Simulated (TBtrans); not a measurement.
# Eigenchannels: CO in line between two Ag chains

The transmission of CO in line between two Ag chains is taken apart here into eigenchannels, independent ways through the junction (PBE in SIESTA and TBtrans, SZP basis). They are numbered by size at each energy, so that one number can stand for different waves at different energies. Both spins are treated alike.

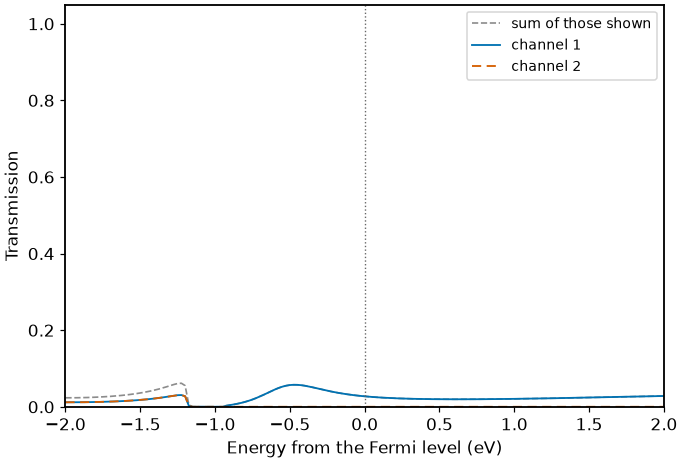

At the Fermi level channel 1, channel 2 and channel 3 pass 0.03, 0.00 and 0.00 of an electron wave for each spin; at low temperature practically all the current takes one of them. The leads are straight, evenly spaced chains, which a free chain of such atoms needn't be.

Values given without a source come from calculations.

Measured cost: 0.91 s on 4 MPI ranks of Arm Neoverse V2, shared host (TBtrans, transmission, PBE, Ag10CO, 12 atoms, k-mesh 1×1×2, basis SZP, transverse mesh 1×1). The earlier runs whose files it reads are not counted.
